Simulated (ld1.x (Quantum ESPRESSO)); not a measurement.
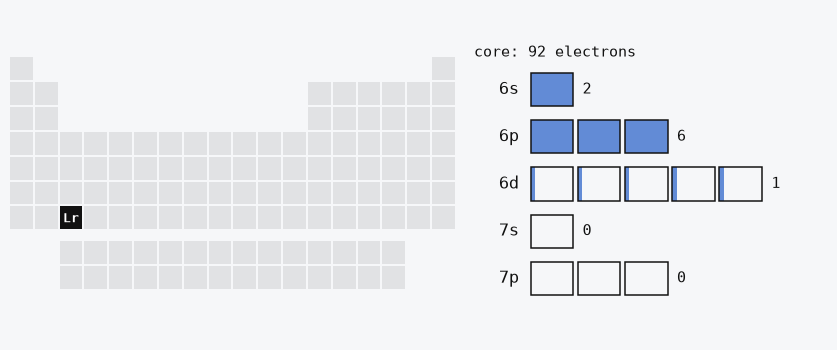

Left, the place of lawrencium in the periodic table; right, the valence shells of the reference configuration: a box for each of the 2l + 1 orbitals, shaded by the share of the shell that is filled, with the electron count at the right.

**Lr: pseudopotential generation (part 1 of 2)**

Lawrencium (Lr, Z = 103), core [Xe] 4f14 5d10 5f14, reference valence 6s2 6p6 6d1 7s0 7p0 (an ion of charge +2), valence charge 11. Computed at this level: TM potential, PBE, fully relativistic, made with ld1.x (Quantum ESPRESSO) 7.5.

### The program's output
```
     Program LD1 v.7.5
     --------------------------- All-electron run ----------------------------

     Lr
     dirac relativistic calculation

     atomic number is103.00
     dft =PBE   lsd =0 sic =0 latt =0  beta=0.20 tr2=1.0E-14
     Exchange-correlation= PBE
                           (   1   4   3   4   0   0   0)
     mesh =1301 r(mesh) = 101.01520 a.u. xmin = -7.00 dx = 0.01250
     1 Ry =  13.60569312 eV, c = 137.03599908

     n l j   nl                  e(Ry)          e(Ha)          e(eV)
     Spin orbit split results
     1 0 0.5 1S 1( 2.00)    -11308.7180     -5654.3590   -153862.9468
     2 0 0.5 2S 1( 2.00)     -2209.9276     -1104.9638    -30067.5974
     2 1 0.5 2P 1( 2.00)     -2136.4724     -1068.2362    -29068.1882
     2 1 1.5 2P 1( 4.00)     -1633.2757      -816.6379    -22221.8480
     3 0 0.5 3S 1( 2.00)      -577.7155      -288.8578     -7860.2203
     3 1 0.5 3P 1( 2.00)      -544.7360      -272.3680     -7411.5107
     3 1 1.5 3P 1( 4.00)      -425.3781      -212.6890     -5787.5632
     4 0 0.5 4S 1( 2.00)      -157.2022       -78.6011     -2138.8447
     4 1 0.5 4P 1( 2.00)      -141.9468       -70.9734     -1931.2842
     4 1 1.5 4P 1( 4.00)      -109.1159       -54.5580     -1484.5977
     3 2 1.5 3D 1( 4.00)      -376.3975      -188.1988     -5121.1490
     3 2 2.5 3D 1( 6.00)      -354.0962      -177.0481     -4817.7239
     5 0 0.5 5S 1( 2.00)       -37.5945       -18.7973      -511.4993
     5 1 0.5 5P 1( 2.00)       -31.2213       -15.6107      -424.7881
     5 1 1.5 5P 1( 4.00)       -22.5039       -11.2520      -306.1817
     4 2 1.5 4D 1( 4.00)       -85.9267       -42.9634     -1169.0928
     4 2 2.5 4D 1( 6.00)       -80.2247       -40.1123     -1091.5121
     6 0 0.5 6S 1( 2.00)        -6.2789        -3.1395       -85.4291
     5 2 1.5 5D 1( 4.00)       -13.4048        -6.7024      -182.3815
     5 2 2.5 5D 1( 6.00)       -12.1331        -6.0665      -165.0787
     4 3 2.5 4F 1( 6.00)       -49.6710       -24.8355      -675.8087
     4 3 3.5 4F 1( 8.00)       -48.0595       -24.0297      -653.8826
     6 1 0.5 6P 1( 2.00)        -4.3490        -2.1745       -59.1708
     6 1 1.5 6P 1( 4.00)        -2.9902        -1.4951       -40.6839
     5 3 2.5 5F 1( 6.00)        -2.0448        -1.0224       -27.8209
     5 3 3.5 5F 1( 8.00)        -1.8498        -0.9249       -25.1672
     6 2 1.5 6D 1( 0.40)        -1.1124        -0.5562       -15.1354
     6 2 2.5 6D 1( 0.60)        -1.0392        -0.5196       -14.1389
     7 0 0.5 7S 1( 0.00)        -1.2896        -0.6448       -17.5457
     7 1 0.5 7P 1( 0.00)        -0.9329        -0.4665       -12.6931
     7 1 1.5 7P 1( 0.00)        -0.7828        -0.3914       -10.6501
     Averaged results
     1 0     1S 1( 2.00)    -11308.7180     -5654.3590   -153862.9468
     2 0     2S 1( 2.00)     -2209.9276     -1104.9638    -30067.5974
     2 1     2P 1( 6.00)     -1801.0079      -900.5040    -24503.9614
     3 0     3S 1( 2.00)      -577.7155      -288.8578     -7860.2203
     3 1     3P 1( 6.00)      -465.1640      -232.5820     -6328.8791
     4 0     4S 1( 2.00)      -157.2022       -78.6011     -2138.8447
     4 1     4P 1( 6.00)      -120.0595       -60.0298     -1633.4932
     3 2     3D 1(10.00)      -363.0167      -181.5084     -4939.0939
     5 0     5S 1( 2.00)       -37.5945       -18.7973      -511.4993
     5 1     5P 1( 6.00)       -25.4097       -12.7049      -345.7171
     4 2     4D 1(10.00)       -82.5055       -41.2527     -1122.5444
     6 0     6S 1( 2.00)        -6.2789        -3.1395       -85.4291
     5 2     5D 1(10.00)       -12.6418        -6.3209      -171.9998
     4 3     4F 1(14.00)       -48.7501       -24.3751      -663.2795
     6 1     6P 1( 6.00)        -3.4431        -1.7216       -46.8462
     5 3     5F 1(14.00)        -1.9333        -0.9667       -26.3045
     6 2     6D 1( 1.00)        -1.0685        -0.5342       -14.5375
     7 0     7S 1( 0.00)        -1.2896        -0.6448       -17.5457
     7 1     7P 1( 0.00)        -0.8328        -0.4164       -11.3311

     final scf error:  2.6E-15 reached in  32 iterations

     Etot =  -75569.388870 Ry,  -37784.694435 Ha,-1028173.914453 eV

     Ekin =  100506.473772 Ry,   50253.236886 Ha, 1367460.239014 eV
     Encl = -202444.927186 Ry, -101222.463593 Ha,-2754403.553595 eV
     Eh   =   27559.306597 Ry,   13779.653298 Ha,  374963.468238 eV
     Exc  =   -1190.242053 Ry,    -595.121026 Ha,  -16194.068110 eV

     normalization and overlap integrals

     s(1S/1S) =  1.000000  <r> =   0.0114  <r2> =    0.0002  r(max) =   0.0064
     s(2S/2S) =  1.000000  <r> =   0.0469  <r2> =    0.0027  r(max) =   0.0399
     s(2P/2P) =  1.000000  <r> =   0.0373  <r2> =    0.0018  r(max) =   0.0284
     s(2P/2P) =  1.000000  <r> =   0.0492  <r2> =    0.0030  r(max) =   0.0384
     s(3S/3S) =  1.000000  <r> =   0.1231  <r2> =    0.0175  r(max) =   0.1154
     s(3P/3P) =  1.000000  <r> =   0.1149  <r2> =    0.0156  r(max) =   0.1057
     s(3P/3P) =  1.000000  <r> =   0.1361  <r2> =    0.0216  r(max) =   0.1259
     s(4S/4S) =  1.000000  <r> =   0.2651  <r2> =    0.0795  r(max) =   0.2535
     s(4P/4P) =  1.000000  <r> =   0.2619  <r2> =    0.0783  r(max) =   0.2504
     s(4P/4P) =  1.000000  <r> =   0.3018  <r2> =    0.1035  r(max) =   0.2873
     s(3D/3D) =  1.000000  <r> =   0.1165  <r2> =    0.0159  r(max) =   0.0968
     s(3D/3D) =  1.000000  <r> =   0.1225  <r2> =    0.0175  r(max) =   0.1018
     s(5S/5S) =  1.000000  <r> =   0.5351  <r2> =    0.3204  r(max) =   0.5170
     s(5P/5P) =  1.000000  <r> =   0.5499  <r2> =    0.3399  r(max) =   0.5235
     s(5P/5P) =  1.000000  <r> =   0.6330  <r2> =    0.4501  r(max) =   0.6007
     s(4D/4D) =  1.000000  <r> =   0.2947  <r2> =    0.1000  r(max) =   0.2733
     s(4D/4D) =  1.000000  <r> =   0.3059  <r2> =    0.1075  r(max) =   0.2837
     s(6S/6S) =  1.000000  <r> =   1.1738  <r2> =    1.5408  r(max) =   1.0674
     s(5D/5D) =  1.000000  <r> =   0.6869  <r2> =    0.5360  r(max) =   0.6315
     s(5D/5D) =  1.000000  <r> =   0.7147  <r2> =    0.5804  r(max) =   0.6556
     s(4F/4F) =  1.000000  <r> =   0.2873  <r2> =    0.0957  r(max) =   0.2382
     s(4F/4F) =  1.000000  <r> =   0.2926  <r2> =    0.0991  r(max) =   0.2412
     s(6P/6P) =  1.000000  <r> =   1.3014  <r2> =    1.9069  r(max) =   1.1506
     s(6P/6P) =  1.000000  <r> =   1.5807  <r2> =    2.8183  r(max) =   1.3879
     s(5F/5F) =  1.000000  <r> =   0.9749  <r2> =    1.1550  r(max) =   0.7522
     s(5F/5F) =  1.000000  <r> =   1.0093  <r2> =    1.2451  r(max) =   0.7713
     s(6D/6D) =  1.000000  <r> =   2.4010  <r2> =    6.7092  r(max) =   1.8970
     s(6D/6D) =  1.000000  <r> =   2.5502  <r2> =    7.5581  r(max) =   2.0193
     s(7S/7S) =  1.000000  <r> =   3.0322  <r2> =   10.2637  r(max) =   2.6920
     s(7P/7P) =  1.000000  <r> =   3.6266  <r2> =   14.7007  r(max) =   3.2068
     s(7P/7P) =  1.000000  <r> =   4.2187  <r2> =   19.8291  r(max) =   3.8201

     ------------------------ End of All-electron run ------------------------

     --------------------- Generating NC pseudopotential ---------------------

      Generating local pot.: lloc=0, matching radius rcloc =   1.4000

     Fully relativistic calculation: |psi|^2

     Wfc 6P LC norm =  0.99962625 SC norm =  0.00037375 missing  0.00000000

     Wfc 6P LC norm =  0.99975115 SC norm =  0.00024883 missing  0.00000002

     Wfc 6D LC norm =  0.99990038 SC norm =  0.00009957 missing  0.00000005

     Wfc 6D LC norm =  0.99991327 SC norm =  0.00008550 missing  0.00000123

      Wfc   6P  rcut= 2.376  Using Troullier-Martins method

      Wfc   6P  rcut= 2.376  Using Troullier-Martins method

      Wfc   6D  rcut= 3.457  Using Troullier-Martins method

      Wfc   6D  rcut= 3.457  Using Troullier-Martins method

     ------------------- End of pseudopotential generation -------------------

     --------------------------- All-electron run ----------------------------

     Lr
     dirac relativistic calculation

     atomic number is103.00
     dft =PBE   lsd =0 sic =0 latt =0  beta=0.20 tr2=1.0E-14
     Exchange-correlation= PBE
                           (   1   4   3   4   0   0   0)
     mesh =1301 r(mesh) = 101.01520 a.u. xmin = -7.00 dx = 0.01250
     1 Ry =  13.60569312 eV, c = 137.03599908

     n l j   nl                  e(Ry)          e(Ha)          e(eV)
     Spin orbit split results
     1 0 0.5 1S 1( 2.00)    -11308.7180     -5654.3590   -153862.9468
     2 0 0.5 2S 1( 2.00)     -2209.9276     -1104.9638    -30067.5974
     2 1 0.5 2P 1( 2.00)     -2136.4724     -1068.2362    -29068.1882
     2 1 1.5 2P 1( 4.00)     -1633.2757      -816.6379    -22221.8480
     3 0 0.5 3S 1( 2.00)      -577.7155      -288.8578     -7860.2203
     3 1 0.5 3P 1( 2.00)      -544.7360      -272.3680     -7411.5107
     3 1 1.5 3P 1( 4.00)      -425.3781      -212.6890     -5787.5632
     4 0 0.5 4S 1( 2.00)      -157.2022       -78.6011     -2138.8447
     4 1 0.5 4P 1( 2.00)      -141.9468       -70.9734     -1931.2842
     4 1 1.5 4P 1( 4.00)      -109.1159       -54.5580     -1484.5977
     3 2 1.5 3D 1( 4.00)      -376.3975      -188.1988     -5121.1490
     3 2 2.5 3D 1( 6.00)      -354.0962      -177.0481     -4817.7239
     5 0 0.5 5S 1( 2.00)       -37.5945       -18.7973      -511.4993
     5 1 0.5 5P 1( 2.00)       -31.2213       -15.6107      -424.7881
     5 1 1.5 5P 1( 4.00)       -22.5039       -11.2520      -306.1817
     4 2 1.5 4D 1( 4.00)       -85.9267       -42.9634     -1169.0928
     4 2 2.5 4D 1( 6.00)       -80.2247       -40.1123     -1091.5121
     6 0 0.5 6S 1( 2.00)        -6.2789        -3.1395       -85.4291
     5 2 1.5 5D 1( 4.00)       -13.4048        -6.7024      -182.3815
     5 2 2.5 5D 1( 6.00)       -12.1331        -6.0665      -165.0787
     4 3 2.5 4F 1( 6.00)       -49.6710       -24.8355      -675.8087
     4 3 3.5 4F 1( 8.00)       -48.0595       -24.0297      -653.8826
     6 1 0.5 6P 1( 2.00)        -4.3490        -2.1745       -59.1708
     6 1 1.5 6P 1( 4.00)        -2.9902        -1.4951       -40.6839
     5 3 2.5 5F 1( 6.00)        -2.0448        -1.0224       -27.8209
     5 3 3.5 5F 1( 8.00)        -1.8498        -0.9249       -25.1672
     6 2 1.5 6D 1( 0.40)        -1.1124        -0.5562       -15.1354
     6 2 2.5 6D 1( 0.60)        -1.0392        -0.5196       -14.1389
     7 0 0.5 7S 1( 0.00)        -1.2896        -0.6448       -17.5457
     7 1 0.5 7P 1( 0.00)        -0.9329        -0.4665       -12.6931
     7 1 1.5 7P 1( 0.00)        -0.7828        -0.3914       -10.6501
     Averaged results
     1 0     1S 1( 2.00)    -11308.7180     -5654.3590   -153862.9468
     2 0     2S 1( 2.00)     -2209.9276     -1104.9638    -30067.5974
     2 1     2P 1( 6.00)     -1801.0079      -900.5040    -24503.9614
     3 0     3S 1( 2.00)      -577.7155      -288.8578     -7860.2203
     3 1     3P 1( 6.00)      -465.1640      -232.5820     -6328.8791
     4 0     4S 1( 2.00)      -157.2022       -78.6011     -2138.8447
     4 1     4P 1( 6.00)      -120.0595       -60.0298     -1633.4932
     3 2     3D 1(10.00)      -363.0167      -181.5084     -4939.0939
     5 0     5S 1( 2.00)       -37.5945       -18.7973      -511.4993
     5 1     5P 1( 6.00)       -25.4097       -12.7049      -345.7171
     4 2     4D 1(10.00)       -82.5055       -41.2527     -1122.5444
     6 0     6S 1( 2.00)        -6.2789        -3.1395       -85.4291
     5 2     5D 1(10.00)       -12.6418        -6.3209      -171.9998
     4 3     4F 1(14.00)       -48.7501       -24.3751      -663.2795
     6 1     6P 1( 6.00)        -3.4431        -1.7216       -46.8462
     5 3     5F 1(14.00)        -1.9333        -0.9667       -26.3045
     6 2     6D 1( 1.00)        -1.0685        -0.5342       -14.5375
     7 0     7S 1( 0.00)        -1.2896        -0.6448       -17.5457
     7 1     7P 1( 0.00)        -0.8328        -0.4164       -11.3311

     final scf error:  2.6E-15 reached in  32 iterations

     Etot =  -75569.388870 Ry,  -37784.694435 Ha,-1028173.914453 eV

     Ekin =  100506.473772 Ry,   50253.236886 Ha, 1367460.239014 eV
     Encl = -202444.927186 Ry, -101222.463593 Ha,-2754403.553595 eV
     Eh   =   27559.306597 Ry,   13779.653298 Ha,  374963.468238 eV
     Exc  =   -1190.242053 Ry,    -595.121026 Ha,  -16194.068110 eV

     normalization and overlap integrals

     s(1S/1S) =  1.000000  <r> =   0.0114  <r2> =    0.0002  r(max) =   0.0064
     s(2S/2S) =  1.000000  <r> =   0.0469  <r2> =    0.0027  r(max) =   0.0399
     s(2P/2P) =  1.000000  <r> =   0.0373  <r2> =    0.0018  r(max) =   0.0284
     s(2P/2P) =  1.000000  <r> =   0.0492  <r2> =    0.0030  r(max) =   0.0384
     s(3S/3S) =  1.000000  <r> =   0.1231  <r2> =    0.0175  r(max) =   0.1154
     s(3P/3P) =  1.000000  <r> =   0.1149  <r2> =    0.0156  r(max) =   0.1057
     s(3P/3P) =  1.000000  <r> =   0.1361  <r2> =    0.0216  r(max) =   0.1259
     s(4S/4S) =  1.000000  <r> =   0.2651  <r2> =    0.0795  r(max) =   0.2535
     s(4P/4P) =  1.000000  <r> =   0.2619  <r2> =    0.0783  r(max) =   0.2504
     s(4P/4P) =  1.000000  <r> =   0.3018  <r2> =    0.1035  r(max) =   0.2873
     s(3D/3D) =  1.000000  <r> =   0.1165  <r2> =    0.0159  r(max) =   0.0968
     s(3D/3D) =  1.000000  <r> =   0.1225  <r2> =    0.0175  r(max) =   0.1018
     s(5S/5S) =  1.000000  <r> =   0.5351  <r2> =    0.3204  r(max) =   0.5170
     s(5P/5P) =  1.000000  <r> =   0.5499  <r2> =    0.3399  r(max) =   0.5235
     s(5P/5P) =  1.000000  <r> =   0.6330  <r2> =    0.4501  r(max) =   0.6007
     s(4D/4D) =  1.000000  <r> =   0.2947  <r2> =    0.1000  r(max) =   0.2733
     s(4D/4D) =  1.000000  <r> =   0.3059  <r2> =    0.1075  r(max) =   0.2837
     s(6S/6S) =  1.000000  <r> =   1.1738  <r2> =    1.5408  r(max) =   1.0674
     s(5D/5D) =  1.000000  <r> =   0.6869  <r2> =    0.5360  r(max) =   0.6315
     s(5D/5D) =  1.000000  <r> =   0.7147  <r2> =    0.5804  r(max) =   0.6556
     s(4F/4F) =  1.000000  <r> =   0.2873  <r2> =    0.0957  r(max) =   0.2382
     s(4F/4F) =  1.000000  <r> =   0.2926  <r2> =    0.0991  r(max) =   0.2412
     s(6P/6P) =  1.000000  <r> =   1.3014  <r2> =    1.9069  r(max) =   1.1506
     s(6P/6P) =  1.000000  <r> =   1.5807  <r2> =    2.8183  r(max) =   1.3879
     s(5F/5F) =  1.000000  <r> =   0.9749  <r2> =    1.1550  r(max) =   0.7522
     s(5F/5F) =  1.000000  <r> =   1.0093  <r2> =    1.2451  r(max) =   0.7713
     s(6D/6D) =  1.000000  <r> =   2.4010  <r2> =    6.7092  r(max) =   1.8970
     s(6D/6D) =  1.000000  <r> =   2.5502  <r2> =    7.5581  r(max) =   2.0193
     s(7S/7S) =  1.000000  <r> =   3.0322  <r2> =   10.2637  r(max) =   2.6920
     s(7P/7P) =  1.000000  <r> =   3.6266  <r2> =   14.7007  r(max) =   3.2068
     s(7P/7P) =  1.000000  <r> =   4.2187  <r2> =   19.8291  r(max) =   3.8201

     ------------------------ End of All-electron run ------------------------

     Computing logarithmic derivative in   3.79635
     Computing logarithmic derivative in   3.79635
     Computing the partial wave expansion
       no projector for channel:   0
     R is outside the sphere for l=    1 j= 0.50
     R is outside the sphere for l=    1 j= 1.50
     R is outside the sphere for l=    2 j= 1.50
     R is outside the sphere for l=    2 j= 2.50

     ---------------------- Testing the pseudopotential ----------------------

     Lr
     dirac relativistic calculation

     atomic number is103.00   valence charge is 11.00
     dft =PBE   lsd =0 sic =0 latt =0  beta=0.20 tr2=1.0E-14
     mesh =1301 r(mesh) = 101.01520 xmin = -7.00 dx = 0.01250

     n l  j  nl             e AE (Ry)       e PS (Ry)    De AE-PS (Ry)
     1 0 0.5 6S   1( 2.00)       -6.27892       -6.27896        0.00003
     2 1 0.5 6P   1( 2.00)       -4.34897       -4.34897       -0.00000
     2 1 1.5 6P   1( 4.00)       -2.99021       -2.99021        0.00000
     3 2 1.5 6D   1( 0.40)       -1.11243       -1.11243       -0.00000
     3 2 2.5 6D   1( 0.60)       -1.03919       -1.03919        0.00000
     2 0 0.5 7S   1( 0.00)       -1.28959       -1.30859        0.01901  !
     3 1 0.5 7P   1( 0.00)       -0.93293       -0.93980        0.00688  !
     3 1 1.5 7P   1( 0.00)       -0.78277       -0.79074        0.00797  !

     eps = 9.8E-15  iter = 17

     Etot =  -75569.388870 Ry,  -37784.694435 Ha,-1028173.914453 eV
     Etotps =   -80.221772 Ry,     -40.110886 Ha,   -1091.472813 eV

     Ekin =      22.381983 Ry,      11.190991 Ha,     304.522390 eV
     Encl =    -146.199983 Ry,     -73.099992 Ha,   -1989.152107 eV
     Ehrt =      48.604638 Ry,      24.302319 Ha,     661.299786 eV
     Ecxc =      -9.004776 Ry,      -4.502388 Ha,    -122.516224 eV
     Epseu=       3.996367 Ry,       1.998183 Ha,      54.373343 eV

     ---------------------- End of pseudopotential test ----------------------
```

### Output of the test run (extracts)
```
     ---------------------- Testing the pseudopotential ----------------------

     Lr
     dirac relativistic calculation

     atomic number is103.00   valence charge is 11.00
     dft =PBE   lsd =0 sic =0 latt =0  beta=0.20 tr2=1.0E-14
     mesh =1301 r(mesh) = 101.01520 xmin = -7.00 dx = 0.01250

     n l  j  nl             e AE (Ry)       e PS (Ry)    De AE-PS (Ry)
     1 0 0.5 6S   1( 2.00)       -6.27892       -6.27896        0.00003
     2 1 0.5 6P   1( 2.00)       -4.34897       -4.34897       -0.00000
     2 1 1.5 6P   1( 4.00)       -2.99021       -2.99021        0.00000
     3 2 1.5 6D   1( 0.40)       -1.11243       -1.11243       -0.00000
     3 2 2.5 6D   1( 0.60)       -1.03919       -1.03919        0.00000
     2 0 0.5 7S   1( 0.00)       -1.28959       -1.30859        0.01901  !
     3 1 0.5 7P   1( 0.00)       -0.93293       -0.93980        0.00688  !
     3 1 1.5 7P   1( 0.00)       -0.78277       -0.79074        0.00797  !

     eps = 9.0E-15  iter = 17

     Etot =  -75569.388869 Ry,  -37784.694435 Ha,-1028173.914450 eV
     Etotps =   -80.221772 Ry,     -40.110886 Ha,   -1091.472812 eV

     Ekin =      22.381983 Ry,      11.190991 Ha,     304.522390 eV
     Encl =    -146.199983 Ry,     -73.099992 Ha,   -1989.152107 eV
     Ehrt =      48.604638 Ry,      24.302319 Ha,     661.299786 eV
     Ecxc =      -9.004776 Ry,      -4.502388 Ha,    -122.516224 eV
     Epseu=       3.996367 Ry,       1.998183 Ha,      54.373343 eV

     ---------------------- End of pseudopotential test ----------------------

     ---------------------- Testing the pseudopotential ----------------------

     Lr
     dirac relativistic calculation

     atomic number is103.00   valence charge is 11.00
     dft =PBE   lsd =0 sic =0 latt =0  beta=0.20 tr2=1.0E-14
     mesh =1301 r(mesh) = 101.01520 xmin = -7.00 dx = 0.01250

     n l  j  nl             e AE (Ry)       e PS (Ry)    De AE-PS (Ry)
     1 0 0.5 6S   1( 2.00)       -5.17818       -5.14339       -0.03479  !
     2 1 0.5 6P   1( 2.00)       -3.24896       -3.21647       -0.03249  !
     2 1 1.5 6P   1( 4.00)       -1.89771       -1.87298       -0.02473  !
     3 2 1.5 6D   1( 0.40)       -0.12646       -0.12182       -0.00465
     3 2 2.5 6D   1( 0.60)       -0.08088       -0.07811       -0.00277
     2 0 0.5 7S   1( 2.00)       -0.38266       -0.39537        0.01271  !
     3 1 0.5 7P   1( 0.00)       -0.13080       -0.13454        0.00374
     3 1 1.5 7P   1( 0.00)       -0.07032       -0.07199        0.00167

     eps = 8.9E-16  iter = 23

     Etot =  -75571.020956 Ry,  -37785.510478 Ha,-1028196.120116 eV
     Etotps =   -81.886141 Ry,     -40.943071 Ha,   -1114.117710 eV
     dEtot_ae =      -1.632086 Ry
     dEtot_ps =      -1.664369 Ry,   Delta E=       0.032283 Ry

     Ekin =      22.951309 Ry,      11.475654 Ha,     312.268462 eV
     Encl =    -158.562788 Ry,     -79.281394 Ha,   -2157.356629 eV
     Ehrt =      59.674033 Ry,      29.837017 Ha,     811.906580 eV
     Ecxc =      -9.707586 Ry,      -4.853793 Ha,    -132.078430 eV
     Epseu=       3.758890 Ry,       1.879445 Ha,      51.142307 eV

     ---------------------- End of pseudopotential test ----------------------

     ---------------------- Testing the pseudopotential ----------------------

     Lr
     dirac relativistic calculation

     atomic number is103.00   valence charge is 11.00
     dft =PBE   lsd =0 sic =0 latt =0  beta=0.20 tr2=1.0E-14
     mesh =1301 r(mesh) = 101.01520 xmin = -7.00 dx = 0.01250

     n l  j  nl             e AE (Ry)       e PS (Ry)    De AE-PS (Ry)
     1 0 0.5 6S   1( 2.00)       -5.68108       -5.65982       -0.02126  !
     2 1 0.5 6P   1( 2.00)       -3.75205       -3.73248       -0.01957  !
     2 1 1.5 6P   1( 4.00)       -2.39926       -2.38484       -0.01442  !
     3 2 1.5 6D   1( 0.40)       -0.57923       -0.57669       -0.00254
     3 2 2.5 6D   1( 0.60)       -0.51891       -0.51745       -0.00146
     2 0 0.5 7S   1( 1.00)       -0.80649       -0.82291        0.01642  !
     3 1 0.5 7P   1( 0.00)       -0.50120       -0.50752        0.00632  !
     3 1 1.5 7P   1( 0.00)       -0.39586       -0.40080        0.00495

     eps = 4.8E-15  iter = 17

     Etot =  -75570.432533 Ry,  -37785.216266 Ha,-1028188.114213 eV
     Etotps =   -81.283187 Ry,     -40.641593 Ha,   -1105.914092 eV
     dEtot_ae =      -1.043663 Ry
     dEtot_ps =      -1.061414 Ry,   Delta E=       0.017751 Ry

     Ekin =      22.803705 Ry,      11.401852 Ha,     310.260211 eV
     Encl =    -152.947873 Ry,     -76.473936 Ha,   -2080.961820 eV
     Ehrt =      54.376759 Ry,      27.188380 Ha,     739.833499 eV
     Ecxc =      -9.378432 Ry,      -4.689216 Ha,    -127.600072 eV
     Epseu=       3.862654 Ry,       1.931327 Ha,      52.554090 eV

     ---------------------- End of pseudopotential test ----------------------
```

(Continued in part 2.) Outcome of the run: generated, with a ghost state.

Time and hardware: the run behind this took 3.1 s on one thread (processor not recorded).
